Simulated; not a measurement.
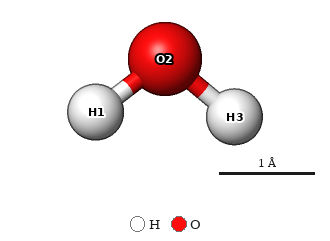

**Figure 1.** The starting structure (ball-and-stick view, seen at a tilt; atoms are numbered from 1 in the order of the input). Bond lengths as drawn: H–O 0.96 Å.

# Geometry relaxation of H₂O

H₂O, computed with RKS PBE0-D4/def2-SVPD.

Figures and captions count atoms from 1; the log counts them from 0 in places.

**Input file**
```yaml
crystal:
  periodic: [false, false, false]
  atoms:
    - { symbol: H, position_ang: [0.0, 0.0, 0.0] }
    - { symbol: O, position_ang: [0.0, 0.0, 0.96] }
    - { symbol: H, position_ang: [0.93, 0.0, 1.2] }
basis:
  gaussian: { orbitals: def2-SVPD }
hamiltonian:
  xc: pbe0
  dispersion: d4
output:
  forces: true
relax:
  f_tol: 0.003
  max_steps: 120
```

Launched with:
```bash
dft run input.yaml --threads 1 --pin off --max-ram 2560MiB --backend cpu --events-out ev --progress --plain --runs-dir out
```

**Output**
```
The last accepted step is kept in [file] (removed where the run ends without a failure and the disk answers)
Engine: dft, aarch64-unknown-linux-gnu
Functional definition: PBE0
  parameter a = 0.25
  parameter kappa = 0.804
  parameter beta = 0.06672455060314922
  exchange = (1 - a)*pbe_x(kappa = kappa, mu = beta*pi^2/3) + a*exact_x
  correlation = pbe_c(beta = beta)
313 factors; their error is unknown
mean field evaluation 1: about -2072.2810 eV, gradient 4.7e1 eV
mean field evaluation 2: about -2065.7922 eV, gradient 7.5e1 eV
mean field evaluation 4: about -2076.1016 eV, gradient 1.5e-1 eV
mean field evaluation 8: about -2076.1106 eV, gradient 1.4e-1 eV
mean field -2076.11062831 eV, -76.2956583522 hartree, gradient 5.0e-5 eV, S^2 0.000000; 0 other end points of the search recorded, 0 dependent functions left out
the calculation of the forces begins
reference -2076.11065176 eV, -76.2956592139 hartree; 5, 5 occupied and 34, 34 virtual orbitals, 313 factors
relax step   1: F+E_penalty+E_count = -2076.11488956 eV  Δ(F+E_penalty+E_count) = +0.000e0 eV  max|allowed force component| = 6.098e-2 eV/Å  Δτ_max = 0.0000 Å  (23 SCF iters, accepted)
these checks for a lower state are left out or cut short: starts, cluster_reference, orbital_swaps, neighbouring_geometries, increment
313 factors; their error is unknown
mean field evaluation 16: about -2076.1017 eV, gradient 1.8e-1 eV
mean field -2076.11085692 eV, -76.2956667535 hartree, gradient 4.0e-6 eV, S^2 0.000000; 0 other end points of the search recorded, 0 dependent functions left out
the calculation of the forces begins
reference -2076.11088038 eV, -76.2956676154 hartree; 5, 5 occupied and 34, 34 virtual orbitals, 313 factors
relax step   2: F+E_penalty+E_count = -2076.11511862 eV  Δ(F+E_penalty+E_count) = -2.291e-4 eV  max|allowed force component| = 3.451e-2 eV/Å  Δτ_max = 0.0021 Å  (26 SCF iters, accepted)
these checks for a lower state are left out or cut short: starts, cluster_reference, orbital_swaps, neighbouring_geometries, increment
313 factors; their error is unknown
mean field -2076.11094495 eV, -76.2956699885 hartree, gradient 4.0e-6 eV, S^2 0.000000; 0 other end points of the search recorded, 0 dependent functions left out
the calculation of the forces begins
reference -2076.11096842 eV, -76.2956708508 hartree; 5, 5 occupied and 34, 34 virtual orbitals, 313 factors
relax step   3: F+E_penalty+E_count = -2076.11520452 eV  Δ(F+E_penalty+E_count) = -8.590e-5 eV  max|allowed force component| = 6.089e-3 eV/Å  Δτ_max = 0.0019 Å  (26 SCF iters, accepted)
these checks for a lower state are left out or cut short: starts, cluster_reference, orbital_swaps, neighbouring_geometries, increment
313 factors; their error is unknown
mean field evaluation 32: about -2076.1019 eV, gradient 1.3e-1 eV
mean field -2076.11094626 eV, -76.2956700365 hartree, gradient 1.4e-5 eV, S^2 0.000000; 0 other end points of the search recorded, 0 dependent functions left out
the calculation of the forces begins
reference -2076.11096972 eV, -76.2956708988 hartree; 5, 5 occupied and 34, 34 virtual orbitals, 313 factors
relax step   4: F+E_penalty+E_count = -2076.11520536 eV  Δ(F+E_penalty+E_count) = -8.435e-7 eV  max|allowed force component| = 2.022e-5 eV/Å  Δτ_max = 0.0001 Å  (15 SCF iters, accepted)
```

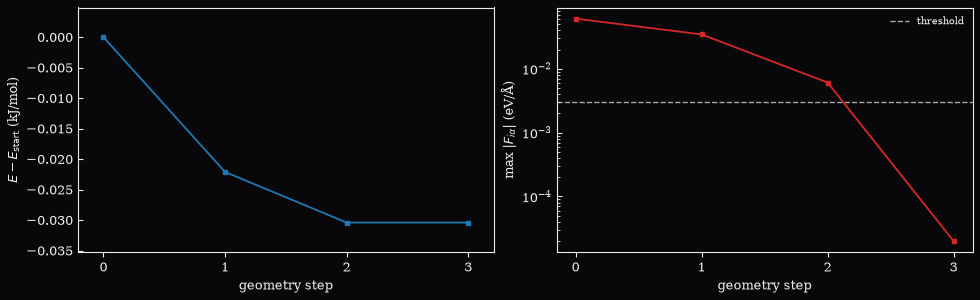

**Figure 2.** Progress of the relaxation, step by step (the first geometry is step 0 here and step 1 in the log). After 3 geometry steps the energy has fallen by 0.03 kJ/mol. Largest force component: 0.061 eV/Å at the start, under 0.0001 eV/Å at the end. The largest moves after the best rigid fit, 0.004 Å, are those of H1 and H3. Largest moves by element: H 0.004 Å, O 0.003 Å. (Atoms are counted from 1 in the order of the input.)

```
313 factors; their error is unknown
mean field -2076.11094626 eV, -76.2956700365 hartree, gradient 2.7e-5 eV, S^2 0.000000; 1 other end points of the search recorded, 0 dependent functions left out
the calculation of the forces begins
reference -2076.11096972 eV, -76.2956708988 hartree; 5, 5 occupied and 34, 34 virtual orbitals, 313 factors
Total energy: -2076.11522883 eV, -76.2958274180 hartree
Atom 0 at    -0.003411     0.000000    -0.002309 Å, force    -0.000015    -0.000000    -0.000014 eV/Å
Atom 1 at     0.002228    -0.000000     0.958483 Å, force    -0.000001     0.000000    -0.000006 eV/Å
Atom 2 at     0.931183    -0.000000     1.203827 Å, force     0.000016    -0.000000     0.000020 eV/Å
Dipole moment:     0.311212     0.000000    -0.241148 e Å
```

**Trajectory as extended XYZ (Å, eV, eV/Å), 4 frames, from step=1 to step=4**
```
3
Properties=species:S:1:pos:R:3:forces:R:3 step=1 energy=-2076.11489
H     0.0000    0.0000    0.0000   -0.0517   0.0000  -0.0610
O     0.0000    0.0000    0.9600    0.0304   0.0000   0.0022
H     0.9300    0.0000    1.2000    0.0212   0.0000   0.0588
3
Properties=species:S:1:pos:R:3:forces:R:3 step=2 energy=-2076.11512
H    -0.0016    0.0000   -0.0014   -0.0278   0.0000  -0.0051
O     0.0009    0.0000    0.9595    0.0345   0.0000  -0.0217
H     0.9308    0.0000    1.2019   -0.0068   0.0000   0.0269
3
Properties=species:S:1:pos:R:3:forces:R:3 step=3 energy=-2076.11521
H    -0.0033    0.0000   -0.0023   -0.0015   0.0000   0.0057
O     0.0021    0.0000    0.9586    0.0061   0.0000  -0.0060
H     0.9312    0.0000    1.2037   -0.0046   0.0000   0.0003
3
Properties=species:S:1:pos:R:3:forces:R:3 step=4 energy=-2076.11521
H    -0.0034    0.0000   -0.0023    0.0000   0.0000   0.0000
O     0.0022    0.0000    0.9585    0.0000   0.0000   0.0000
H     0.9312    0.0000    1.2038    0.0000   0.0000   0.0000
```

**Key numbers**

| quantity | value |
| --- | --- |
| outcome | converged |
| total energy | −2076.1152 eV |
| mean-field energy | −2076.1110 eV |
| largest force (length of the vector) at the end | under 0.001 eV/Å |
| hardware | 1 thread of Arm Neoverse V1, 24 GiB of memory available, shared host |
| wall time | 2 s |
| peak memory | 0.08 GiB |
